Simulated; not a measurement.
**AlN2H6: molecular dynamics (part 1 of 3)**

- system: AlN2H6, multiplicity 2
- method: UKS B3LYP-D4/6-31G*

It belongs to a series of runs on one base structure; here: dynamics from the highest image of the converged band. Figures and captions count atoms from 1; the log counts them from 0 in places.

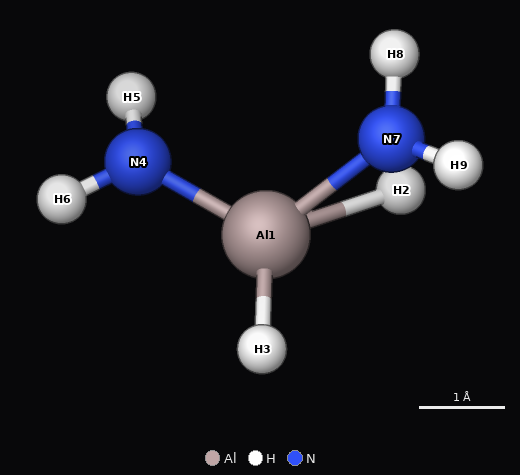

Fig. 1: The starting structure (ball-and-stick view, seen at a tilt; atoms are numbered from 1 in the order of the input). Sticks mark near contacts.

**The input**
```yaml
crystal:
  periodic: [false, false, false]
  atoms:
    - { symbol: Al, position_ang: [-0.140825, 0.437423, 0.493506] }
    - { symbol: H, position_ang: [-0.656706, 1.100854, 2.141142] }
    - { symbol: H, position_ang: [1.291503, 0.820633, -0.075779] }
    - { symbol: "N", position_ang: [-1.321127, -0.41867, -0.552485] }
    - { symbol: H, position_ang: [-2.300214, -0.551886, -0.331776] }
    - { symbol: H, position_ang: [-1.188205, -0.487755, -1.55498] }
    - { symbol: "N", position_ang: [-0.105335, -0.153154, 2.33723] }
    - { symbol: H, position_ang: [-0.830677, -0.717348, 2.777904] }
    - { symbol: H, position_ang: [0.696485, -0.030097, 2.955237] }
magnetization:
  spin_polarized: true
  initial_magnetization: 1
basis:
  gaussian: { orbitals: "6-31G*" }
hamiltonian:
  xc: b3lyp
  dispersion: d4
md:
  timestep: 0.5
  n_steps: 200
  ensemble: nve
  temperature: 100.0
  initial_velocities: maxwell_boltzmann
  seed: 8471
```

Launch command:
```bash
dft run input.yaml --threads 1 --pin off --max-ram 2048MiB --backend cpu --events-out ev --progress --plain --runs-dir out
```

**Output**
```
Engine: dft, aarch64-unknown-linux-gnu
Functional definition: B3LYP
  parameter a0 = 0.2
  parameter ax = 0.72
  parameter ac = 0.81
  exchange = (1 - a0 - ax)*slater_x + ax*b88_x + a0*exact_x
  correlation = (1 - ac)*vwn_rpa_c + ac*lyp_c
694 factors; integrals over basis functions are off by at most 5.3e-4 eV
mean field evaluation 1: about -9662.5040 eV, gradient 5.4e1 eV
mean field evaluation 2: about -9635.4184 eV, gradient 8.6e1 eV
mean field evaluation 4: about -9673.5401 eV, gradient 7.8e0 eV
mean field evaluation 8: about -9673.7959 eV, gradient 6.6e-2 eV
mean field evaluation 16: about -9673.7960 eV, gradient 7.4e-5 eV
mean field -9673.79596095 eV, -355.5054444305 hartree, gradient 7.4e-5 eV, S^2 0.751690; 0 other end points of the search recorded, 0 dependent functions left out
the calculation of the forces begins
reference -9673.79621649 eV, -355.5054538214 hartree; 17, 16 occupied and 44, 45 virtual orbitals, 694 factors
md step     0: t =     0.00 fs  T =   100.0 K  F+E_penalty+E_count = -9673.99026065 eV  E_kin = 0.090482 eV  conserved = -9673.89977865 eV  (26 SCF iters)
these checks for a lower state are left out or cut short: starts, cluster_reference, orbital_swaps, neighbouring_geometries, increment
694 factors; integrals over basis functions are off by at most 5.3e-4 eV
mean field -9673.79209708 eV, -355.5053024361 hartree, gradient 1.2e-5 eV, S^2 0.751691; 0 other end points of the search recorded, 0 dependent functions left out
the calculation of the forces begins
reference -9673.79235256 eV, -355.5053118246 hartree; 17, 16 occupied and 44, 45 virtual orbitals, 694 factors
md step     1: t =     0.50 fs  T =    95.8 K  F+E_penalty+E_count = -9673.98629662 eV  E_kin = 0.086663 eV  conserved = -9673.89963408 eV  (26 SCF iters)
[... from here on the SCF iterations and repeated set-up lines of each step are left out, up to the last step ...]
md step     2: t =     1.00 fs  T =    85.0 K  F+E_penalty+E_count = -9673.97629422 eV  E_kin = 0.076934 eV  conserved = -9673.89936013 eV  (27 SCF iters)
md step     3: t =     1.50 fs  T =    72.2 K  F+E_penalty+E_count = -9673.96441253 eV  E_kin = 0.065342 eV  conserved = -9673.89907089 eV  (26 SCF iters)
md step     4: t =     2.00 fs  T =    62.2 K  F+E_penalty+E_count = -9673.95513822 eV  E_kin = 0.056277 eV  conserved = -9673.89886149 eV  (26 SCF iters)
md step     5: t =     2.50 fs  T =    58.5 K  F+E_penalty+E_count = -9673.95175798 eV  E_kin = 0.052970 eV  conserved = -9673.89878820 eV  (26 SCF iters)
md step     6: t =     3.00 fs  T =    62.5 K  F+E_penalty+E_count = -9673.95543243 eV  E_kin = 0.056569 eV  conserved = -9673.89886382 eV  (26 SCF iters)
md step     7: t =     3.50 fs  T =    72.9 K  F+E_penalty+E_count = -9673.96497626 eV  E_kin = 0.065916 eV  conserved = -9673.89905984 eV  (26 SCF iters)
md step     8: t =     4.00 fs  T =    86.2 K  F+E_penalty+E_count = -9673.97732150 eV  E_kin = 0.078010 eV  conserved = -9673.89931130 eV  (26 SCF iters)
md step     9: t =     4.50 fs  T =    98.4 K  F+E_penalty+E_count = -9673.98857805 eV  E_kin = 0.089053 eV  conserved = -9673.89952525 eV  (28 SCF iters)
md step    10: t =     5.00 fs  T =   106.0 K  F+E_penalty+E_count = -9673.99552711 eV  E_kin = 0.095927 eV  conserved = -9673.89959991 eV  (27 SCF iters)
md step    11: t =     5.50 fs  T =   108.0 K  F+E_penalty+E_count = -9673.99720463 eV  E_kin = 0.097741 eV  conserved = -9673.89946375 eV  (27 SCF iters)
md step    12: t =     6.00 fs  T =   107.0 K  F+E_penalty+E_count = -9673.99594707 eV  E_kin = 0.096818 eV  conserved = -9673.89912907 eV  (28 SCF iters)
md step    13: t =     6.50 fs  T =   108.7 K  F+E_penalty+E_count = -9673.99710578 eV  E_kin = 0.098382 eV  conserved = -9673.89872330 eV  (27 SCF iters)
md step    14: t =     7.00 fs  T =   120.0 K  F+E_penalty+E_count = -9674.00703525 eV  E_kin = 0.108590 eV  conserved = -9673.89844498 eV  (28 SCF iters)
md step    15: t =     7.50 fs  T =   145.5 K  F+E_penalty+E_count = -9674.03008993 eV  E_kin = 0.131648 eV  conserved = -9673.89844221 eV  (28 SCF iters)
md step    16: t =     8.00 fs  T =   185.4 K  F+E_penalty+E_count = -9674.06643501 eV  E_kin = 0.167726 eV  conserved = -9673.89870915 eV  (26 SCF iters)
md step    17: t =     8.50 fs  T =   235.5 K  F+E_penalty+E_count = -9674.11215860 eV  E_kin = 0.213050 eV  conserved = -9673.89910828 eV  (27 SCF iters)
md step    18: t =     9.00 fs  T =   289.4 K  F+E_penalty+E_count = -9674.16136638 eV  E_kin = 0.261866 eV  conserved = -9673.89950070 eV  (26 SCF iters, 3 dispersion substeps)
md step    19: t =     9.50 fs  T =   341.0 K  F+E_penalty+E_count = -9674.20838718 eV  E_kin = 0.308531 eV  conserved = -9673.89985572 eV  (27 SCF iters, 3 dispersion substeps)
md step    20: t =    10.00 fs  T =   384.9 K  F+E_penalty+E_count = -9674.24847412 eV  E_kin = 0.348233 eV  conserved = -9673.90024104 eV  (27 SCF iters, 3 dispersion substeps)
md step    21: t =    10.50 fs  T =   416.0 K  F+E_penalty+E_count = -9674.27709134 eV  E_kin = 0.376399 eV  conserved = -9673.90069248 eV  (29 SCF iters, 3 dispersion substeps)
md step    22: t =    11.00 fs  T =   429.4 K  F+E_penalty+E_count = -9674.28961418 eV  E_kin = 0.388568 eV  conserved = -9673.90104648 eV  (27 SCF iters, 3 dispersion substeps)
md step    23: t =    11.50 fs  T =   423.2 K  F+E_penalty+E_count = -9674.28377208 eV  E_kin = 0.382882 eV  conserved = -9673.90089042 eV  (27 SCF iters, 3 dispersion substeps)
md step    24: t =    12.00 fs  T =   403.8 K  F+E_penalty+E_count = -9674.26526699 eV  E_kin = 0.365411 eV  conserved = -9673.89985587 eV  (27 SCF iters, 3 dispersion substeps)
md step    25: t =    12.50 fs  T =   391.0 K  F+E_penalty+E_count = -9674.25204980 eV  E_kin = 0.353792 eV  conserved = -9673.89825805 eV  (27 SCF iters, 3 dispersion substeps)
md step    26: t =    13.00 fs  T =   410.4 K  F+E_penalty+E_count = -9674.26862032 eV  E_kin = 0.371301 eV  conserved = -9673.89731957 eV  (27 SCF iters, 3 dispersion substeps)
md step    27: t =    13.50 fs  T =   475.6 K  F+E_penalty+E_count = -9674.32844692 eV  E_kin = 0.430347 eV  conserved = -9673.89810030 eV  (27 SCF iters, 3 dispersion substeps)
md step    28: t =    14.00 fs  T =   574.1 K  F+E_penalty+E_count = -9674.41965605 eV  E_kin = 0.519490 eV  conserved = -9673.90016572 eV  (27 SCF iters, 3 dispersion substeps)
md step    29: t =    14.50 fs  T =   673.5 K  F+E_penalty+E_count = -9674.51141167 eV  E_kin = 0.609396 eV  conserved = -9673.90201535 eV  (27 SCF iters, 3 dispersion substeps)
md step    30: t =    15.00 fs  T =   743.3 K  F+E_penalty+E_count = -9674.57522132 eV  E_kin = 0.672594 eV  conserved = -9673.90262781 eV  (27 SCF iters, 3 dispersion substeps)
md step    31: t =    15.50 fs  T =   771.7 K  F+E_penalty+E_count = -9674.60031627 eV  E_kin = 0.698269 eV  conserved = -9673.90204718 eV  (27 SCF iters, 3 dispersion substeps)
md step    32: t =    16.00 fs  T =   766.0 K  F+E_penalty+E_count = -9674.59401188 eV  E_kin = 0.693121 eV  conserved = -9673.90089090 eV  (28 SCF iters, 3 dispersion substeps)
md step    33: t =    16.50 fs  T =   744.1 K  F+E_penalty+E_count = -9674.57305757 eV  E_kin = 0.673284 eV  conserved = -9673.89977368 eV  (28 SCF iters, 3 dispersion substeps)
md step    34: t =    17.00 fs  T =   724.2 K  F+E_penalty+E_count = -9674.55434752 eV  E_kin = 0.655300 eV  conserved = -9673.89904706 eV  (27 SCF iters, 3 dispersion substeps)
md step    35: t =    17.50 fs  T =   719.0 K  F+E_penalty+E_count = -9674.54930857 eV  E_kin = 0.650543 eV  conserved = -9673.89876565 eV  (27 SCF iters, 3 dispersion substeps)
md step    36: t =    18.00 fs  T =   733.8 K  F+E_penalty+E_count = -9674.56275096 eV  E_kin = 0.663963 eV  conserved = -9673.89878781 eV  (28 SCF iters, 3 dispersion substeps)
md step    37: t =    18.50 fs  T =   769.0 K  F+E_penalty+E_count = -9674.59475445 eV  E_kin = 0.695808 eV  conserved = -9673.89894606 eV  (28 SCF iters, 3 dispersion substeps)
md step    38: t =    19.00 fs  T =   822.1 K  F+E_penalty+E_count = -9674.64308092 eV  E_kin = 0.743897 eV  conserved = -9673.89918417 eV  (28 SCF iters, 3 dispersion substeps)
md step    39: t =    19.50 fs  T =   889.1 K  F+E_penalty+E_count = -9674.70406335 eV  E_kin = 0.804478 eV  conserved = -9673.89958564 eV  (29 SCF iters, 3 dispersion substeps)
md step    40: t =    20.00 fs  T =   962.9 K  F+E_penalty+E_count = -9674.77150940 eV  E_kin = 0.871215 eV  conserved = -9673.90029445 eV  (26 SCF iters, 3 dispersion substeps)
md step    41: t =    20.50 fs  T =  1031.6 K  F+E_penalty+E_count = -9674.83479948 eV  E_kin = 0.933435 eV  conserved = -9673.90136458 eV  (27 SCF iters, 3 dispersion substeps)
md step    42: t =    21.00 fs  T =  1078.6 K  F+E_penalty+E_count = -9674.87850091 eV  E_kin = 0.975940 eV  conserved = -9673.90256107 eV  (27 SCF iters, 3 dispersion substeps)
md step    43: t =    21.50 fs  T =  1086.7 K  F+E_penalty+E_count = -9674.88644285 eV  E_kin = 0.983246 eV  conserved = -9673.90319637 eV  (27 SCF iters, 3 dispersion substeps)
md step    44: t =    22.00 fs  T =  1049.8 K  F+E_penalty+E_count = -9674.85219515 eV  E_kin = 0.949865 eV  conserved = -9673.90232971 eV  (27 SCF iters, 3 dispersion substeps)
md step    45: t =    22.50 fs  T =   986.1 K  F+E_penalty+E_count = -9674.79200398 eV  E_kin = 0.892239 eV  conserved = -9673.89976470 eV  (27 SCF iters, 3 dispersion substeps)
md step    46: t =    23.00 fs  T =   937.5 K  F+E_penalty+E_count = -9674.74550210 eV  E_kin = 0.848311 eV  conserved = -9673.89719121 eV  (27 SCF iters, 3 dispersion substeps)
md step    47: t =    23.50 fs  T =   942.8 K  F+E_penalty+E_count = -9674.75021115 eV  E_kin = 0.853078 eV  conserved = -9673.89713329 eV  (27 SCF iters, 3 dispersion substeps)
md step    48: t =    24.00 fs  T =  1002.2 K  F+E_penalty+E_count = -9674.80662190 eV  E_kin = 0.906803 eV  conserved = -9673.89981908 eV  (26 SCF iters, 3 dispersion substeps)
md step    49: t =    24.50 fs  T =  1074.9 K  F+E_penalty+E_count = -9674.87534695 eV  E_kin = 0.972578 eV  conserved = -9673.90276869 eV  (26 SCF iters, 3 dispersion substeps)
md step    50: t =    25.00 fs  T =  1113.7 K  F+E_penalty+E_count = -9674.91157955 eV  E_kin = 1.007731 eV  conserved = -9673.90384856 eV  (26 SCF iters, 3 dispersion substeps)
md step    51: t =    25.50 fs  T =  1098.2 K  F+E_penalty+E_count = -9674.89663766 eV  E_kin = 0.993683 eV  conserved = -9673.90295514 eV  (26 SCF iters, 3 dispersion substeps)
md step    52: t =    26.00 fs  T =  1039.3 K  F+E_penalty+E_count = -9674.84151500 eV  E_kin = 0.940353 eV  conserved = -9673.90116202 eV  (27 SCF iters, 3 dispersion substeps)
md step    53: t =    26.50 fs  T =   964.3 K  F+E_penalty+E_count = -9674.77203749 eV  E_kin = 0.872498 eV  conserved = -9673.89953918 eV  (26 SCF iters, 3 dispersion substeps)
md step    54: t =    27.00 fs  T =   899.7 K  F+E_penalty+E_count = -9674.71268652 eV  E_kin = 0.814046 eV  conserved = -9673.89864032 eV  (26 SCF iters, 3 dispersion substeps)
md step    55: t =    27.50 fs  T =   861.1 K  F+E_penalty+E_count = -9674.67765311 eV  E_kin = 0.779181 eV  conserved = -9673.89847200 eV  (27 SCF iters, 3 dispersion substeps)
md step    56: t =    28.00 fs  T =   852.5 K  F+E_penalty+E_count = -9674.67009621 eV  E_kin = 0.771358 eV  conserved = -9673.89873834 eV  (27 SCF iters, 3 dispersion substeps)
md step    57: t =    28.50 fs  T =   869.8 K  F+E_penalty+E_count = -9674.68615947 eV  E_kin = 0.786996 eV  conserved = -9673.89916309 eV  (27 SCF iters, 3 dispersion substeps)
md step    58: t =    29.00 fs  T =   905.6 K  F+E_penalty+E_count = -9674.71903718 eV  E_kin = 0.819367 eV  conserved = -9673.89967040 eV  (27 SCF iters, 3 dispersion substeps)
md step    59: t =    29.50 fs  T =   950.4 K  F+E_penalty+E_count = -9674.76033556 eV  E_kin = 0.859984 eV  conserved = -9673.90035144 eV  (27 SCF iters, 3 dispersion substeps)
md step    60: t =    30.00 fs  T =   992.2 K  F+E_penalty+E_count = -9674.79909596 eV  E_kin = 0.897802 eV  conserved = -9673.90129402 eV  (27 SCF iters, 3 dispersion substeps)
md step    61: t =    30.50 fs  T =  1015.3 K  F+E_penalty+E_count = -9674.82099815 eV  E_kin = 0.918639 eV  conserved = -9673.90235888 eV  (28 SCF iters, 3 dispersion substeps)
md step    62: t =    31.00 fs  T =  1003.6 K  F+E_penalty+E_count = -9674.81105282 eV  E_kin = 0.908056 eV  conserved = -9673.90299710 eV  (28 SCF iters, 3 dispersion substeps)
md step    63: t =    31.50 fs  T =   950.2 K  F+E_penalty+E_count = -9674.76214203 eV  E_kin = 0.859775 eV  conserved = -9673.90236733 eV  (27 SCF iters, 3 dispersion substeps)
md step    64: t =    32.00 fs  T =   869.4 K  F+E_penalty+E_count = -9674.68679895 eV  E_kin = 0.786651 eV  conserved = -9673.90014803 eV  (28 SCF iters, 3 dispersion substeps)
md step    65: t =    32.50 fs  T =   798.3 K  F+E_penalty+E_count = -9674.61999371 eV  E_kin = 0.722351 eV  conserved = -9673.89764255 eV  (28 SCF iters, 3 dispersion substeps)
md step    66: t =    33.00 fs  T =   775.4 K  F+E_penalty+E_count = -9674.59880516 eV  E_kin = 0.701599 eV  conserved = -9673.89720588 eV  (27 SCF iters, 3 dispersion substeps)
md step    67: t =    33.50 fs  T =   806.6 K  F+E_penalty+E_count = -9674.62926950 eV  E_kin = 0.729787 eV  conserved = -9673.89948284 eV  (27 SCF iters, 3 dispersion substeps)
md step    68: t =    34.00 fs  T =   857.0 K  F+E_penalty+E_count = -9674.67778396 eV  E_kin = 0.775386 eV  conserved = -9673.90239798 eV  (27 SCF iters, 3 dispersion substeps)
md step    69: t =    34.50 fs  T =   880.3 K  F+E_penalty+E_count = -9674.70014047 eV  E_kin = 0.796473 eV  conserved = -9673.90366793 eV  (27 SCF iters, 3 dispersion substeps)
md step    70: t =    35.00 fs  T =   853.4 K  F+E_penalty+E_count = -9674.67499131 eV  E_kin = 0.772141 eV  conserved = -9673.90285062 eV  (28 SCF iters, 3 dispersion substeps)
md step    71: t =    35.50 fs  T =   786.0 K  F+E_penalty+E_count = -9674.61211637 eV  E_kin = 0.711170 eV  conserved = -9673.90094673 eV  (27 SCF iters, 3 dispersion substeps)
md step    72: t =    36.00 fs  T =   706.8 K  F+E_penalty+E_count = -9674.53872576 eV  E_kin = 0.639514 eV  conserved = -9673.89921148 eV  (28 SCF iters, 3 dispersion substeps)
md step    73: t =    36.50 fs  T =   643.6 K  F+E_penalty+E_count = -9674.48070430 eV  E_kin = 0.582334 eV  conserved = -9673.89837043 eV  (27 SCF iters, 3 dispersion substeps)
md step    74: t =    37.00 fs  T =   610.9 K  F+E_penalty+E_count = -9674.45116262 eV  E_kin = 0.552757 eV  conserved = -9673.89840538 eV  (28 SCF iters, 3 dispersion substeps)
md step    75: t =    37.50 fs  T =   609.1 K  F+E_penalty+E_count = -9674.44996205 eV  E_kin = 0.551096 eV  conserved = -9673.89886591 eV  (27 SCF iters, 3 dispersion substeps)
md step    76: t =    38.00 fs  T =   630.6 K  F+E_penalty+E_count = -9674.46995137 eV  E_kin = 0.570586 eV  conserved = -9673.89936521 eV  (26 SCF iters, 3 dispersion substeps)
md step    77: t =    38.50 fs  T =   666.4 K  F+E_penalty+E_count = -9674.50278197 eV  E_kin = 0.602959 eV  conserved = -9673.89982276 eV  (27 SCF iters, 3 dispersion substeps)
md step    78: t =    39.00 fs  T =   707.5 K  F+E_penalty+E_count = -9674.54051742 eV  E_kin = 0.640140 eV  conserved = -9673.90037703 eV  (27 SCF iters, 3 dispersion substeps)
md step    79: t =    39.50 fs  T =   743.7 K  F+E_penalty+E_count = -9674.57406207 eV  E_kin = 0.672910 eV  conserved = -9673.90115227 eV  (28 SCF iters, 3 dispersion substeps)
md step    80: t =    40.00 fs  T =   762.4 K  F+E_penalty+E_count = -9674.59182250 eV  E_kin = 0.689798 eV  conserved = -9673.90202428 eV  (27 SCF iters, 3 dispersion substeps)
md step    81: t =    40.50 fs  T =   751.1 K  F+E_penalty+E_count = -9674.58211042 eV  E_kin = 0.679638 eV  conserved = -9673.90247250 eV  (27 SCF iters, 3 dispersion substeps)
md step    82: t =    41.00 fs  T =   706.7 K  F+E_penalty+E_count = -9674.54114198 eV  E_kin = 0.639392 eV  conserved = -9673.90175017 eV  (29 SCF iters, 3 dispersion substeps)
md step    83: t =    41.50 fs  T =   645.0 K  F+E_penalty+E_count = -9674.48330166 eV  E_kin = 0.583620 eV  conserved = -9673.89968140 eV  (28 SCF iters, 3 dispersion substeps)
md step    84: t =    42.00 fs  T =   601.4 K  F+E_penalty+E_count = -9674.44177638 eV  E_kin = 0.544185 eV  conserved = -9673.89759164 eV  (28 SCF iters, 3 dispersion substeps)
md step    85: t =    42.50 fs  T =   608.2 K  F+E_penalty+E_count = -9674.44791650 eV  E_kin = 0.550332 eV  conserved = -9673.89758409 eV  (28 SCF iters, 3 dispersion substeps)
md step    86: t =    43.00 fs  T =   664.7 K  F+E_penalty+E_count = -9674.50149457 eV  E_kin = 0.601470 eV  conserved = -9673.90002454 eV  (27 SCF iters, 3 dispersion substeps)
md step    87: t =    43.50 fs  T =   733.0 K  F+E_penalty+E_count = -9674.56606017 eV  E_kin = 0.663211 eV  conserved = -9673.90284879 eV  (26 SCF iters, 3 dispersion substeps)
md step    88: t =    44.00 fs  T =   767.4 K  F+E_penalty+E_count = -9674.59830217 eV  E_kin = 0.694376 eV  conserved = -9673.90392648 eV  (28 SCF iters, 3 dispersion substeps)
```

Cost: the B3LYP-D4/6-31G* dynamics run behind this (9 atoms in its input) took 10 min (wall time) on one thread of Arm Neoverse V1, with a peak memory of 0.15 GiB. The host was shared with other jobs. The program was a development build.
